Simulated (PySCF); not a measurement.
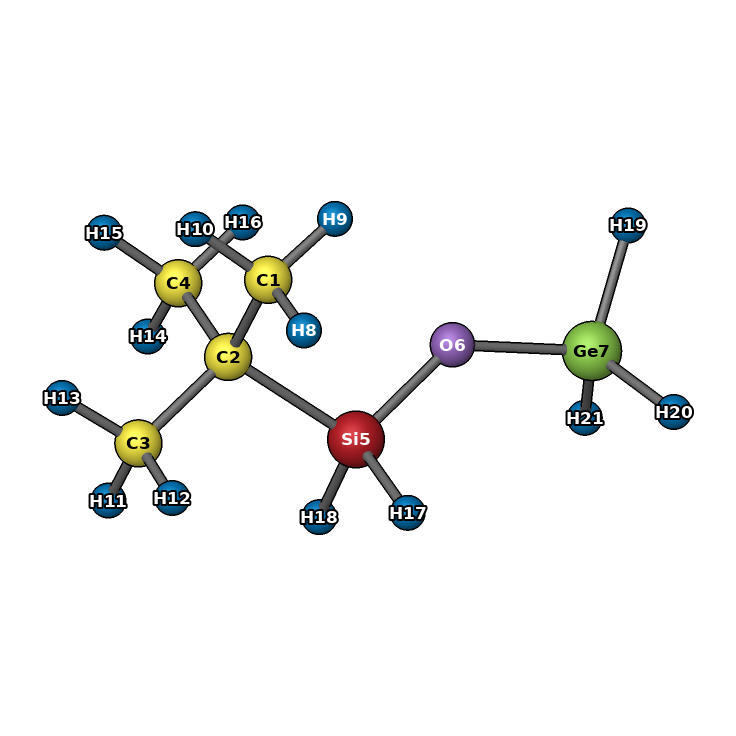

The questions are on Hirshfeld charges. The geometry was computed by an optimisation with PBE0-D3(BJ)/def2-SVP. No frequency run is at hand to confirm it as a minimum. Method: PBE0/pcSseg-1 in chloroform (IEF-PCM) (PySCF 2.14.0).

List the Hirshfeld charges.

```json
{"atom": "C1", "value (e)": "−0.12"}
{"atom": "C2", "value (e)": "−0.06"}
{"atom": "C3", "value (e)": "−0.12"}
{"atom": "C4", "value (e)": "−0.12"}
{"atom": "Si5", "value (e)": "0.37"}
{"atom": "O6", "value (e)": "−0.33"}
{"atom": "Ge7", "value (e)": "0.40"}
{"atom": "H8", "value (e)": "0.04"}
{"atom": "H9", "value (e)": "0.04"}
{"atom": "H10", "value (e)": "0.04"}
{"atom": "H11", "value (e)": "0.04"}
{"atom": "H12", "value (e)": "0.04"}
{"atom": "H13", "value (e)": "0.04"}
{"atom": "H14", "value (e)": "0.04"}
{"atom": "H15", "value (e)": "0.04"}
{"atom": "H16", "value (e)": "0.04"}
{"atom": "H17", "value (e)": "−0.09"}
{"atom": "H18", "value (e)": "−0.09"}
{"atom": "H19", "value (e)": "−0.06"}
{"atom": "H20", "value (e)": "−0.06"}
{"atom": "H21", "value (e)": "−0.06"}
```

Timing: the PBE0/pcSseg-1 NMR shielding run behind this (21 atoms in its input) took 2.3 min on one thread (processor not recorded).
